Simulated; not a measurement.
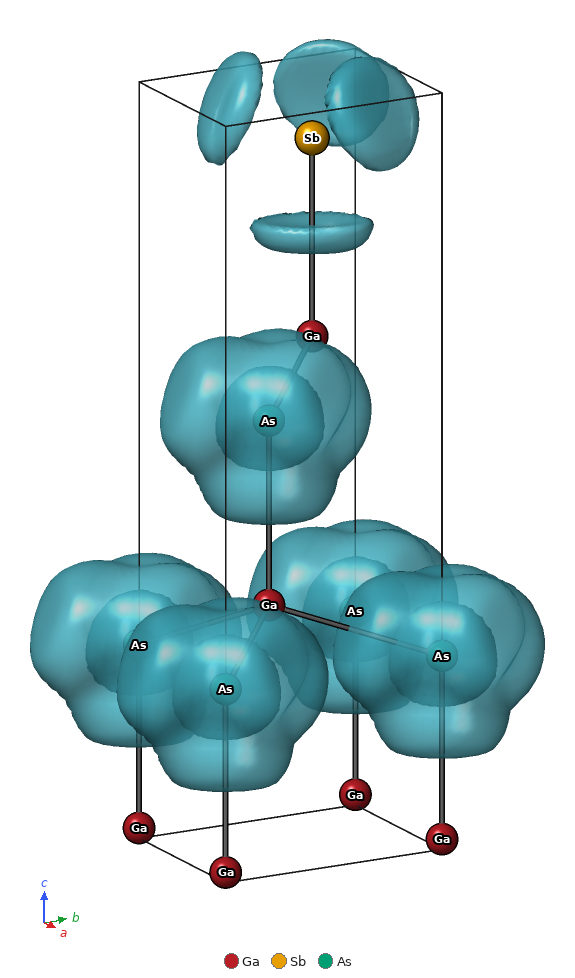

The picture shows: Ga$_{3}$SbAs$_{2}$. Isosurface of the ELF at 0.6 (cyan), seen slightly off an axis. Only the valence region is drawn (cores and ρ < 0.01 e/Å³ removed). Sticks mark near contacts.

Space group P3m1; a structure generated by program, which may or may not match a known phase; computed pressure about −3 GPa in this cell.

Method: DFT PBEsol, scalar-relativistic, plane waves, PAW.

In a PAW calculation such maps are meaningful between the atoms, not at the nuclei.

Input file:

```
crystal:
  lattice:
    - [4.1776494912, 0.0, 0.0]
    - [-2.0888247456, 3.6179505875, 0.0]
    - [0.0, 0.0, 10.2389541437]
  atoms:
    - { symbol: Ga, position: [0.0, 0.0, 0.0137059193] }
    - { symbol: Ga, position: [0.6666666667, 0.3333333333, 0.3330412304] }
    - { symbol: Ga, position: [0.3333333333, 0.6666666667, 0.6541308704] }
    - { symbol: Sb, position: [0.3333333333, 0.6666666667, 0.9162203774] }
    - { symbol: As, position: [0.0, 0.0, 0.256091627] }
    - { symbol: As, position: [0.6666666667, 0.3333333333, 0.5768099756] }
basis:
  ecutwfc: 420
kpoints:
  mp_grid: { grid: [12, 12, 4] }
  band_path:
    path:
      - [[0.0, 0.0, 0.0], [0.5, 0.0, 0.0], [0.33333333, 0.33333333, 0.0], [0.0, 0.0, 0.0], [0.0, 0.0, 0.5], [0.5, 0.0, 0.5], [0.33333333, 0.33333333, 0.5], [0.0, 0.0, 0.5]]
      - [[0.5, 0.0, 0.5], [0.5, 0.0, 0.0]]
      - [[0.33333333, 0.33333333, 0.5], [0.33333333, 0.33333333, 0.0]]
    npoints: 14
hamiltonian:
  xc: pbesol
scf:
  occupations: { method: gaussian, width: 0.1 }
  n_extra_bands: 15
output:
  forces: true
  stress: true
  eigenvalues: true
  populations: true
  dos: { projected: true, de: 0.02, nscf_kmesh: { grid: [15, 15, 5] } }
  bader: true
  write_density: true
  write_potential: true
  elf: true
  volumetric_format: npy
```

Run with:

```sh
dft run input.yaml --threads 1 --pin off --max-ram 2560MiB --backend cpu --events-out ev --progress --plain --runs-dir out
```

Below, planes, directions and counts refer to the conventional cell (a = 4.18 Å, b = 4.18 Å, c = 10.24 Å, α = 90.00°, β = 90.00°, γ = 120.00°).

Identify the bonds, lone pairs and shells in this picture.

Answer. The ELF exceeds this value in four regions between bonded Ga–Sb atoms and two regions on As in which the atom's valence shell and bonds are merged, counted in one cell of 6 atoms. Regions shared between cells count once.

Values along some short contacts:
Ga–As (2.48 Å): the ELF peaks at about 0.80 between the atoms. Ga–Sb (2.61 Å): the ELF peaks at about 0.70 between the atoms.

Run time: a run of the PBEsol single point behind this (6 atoms in its input) took 6.2 min of wall time on one thread of Arm Neoverse V1, with a peak memory of 0.94 GiB. The host was shared, and the program was a development build.
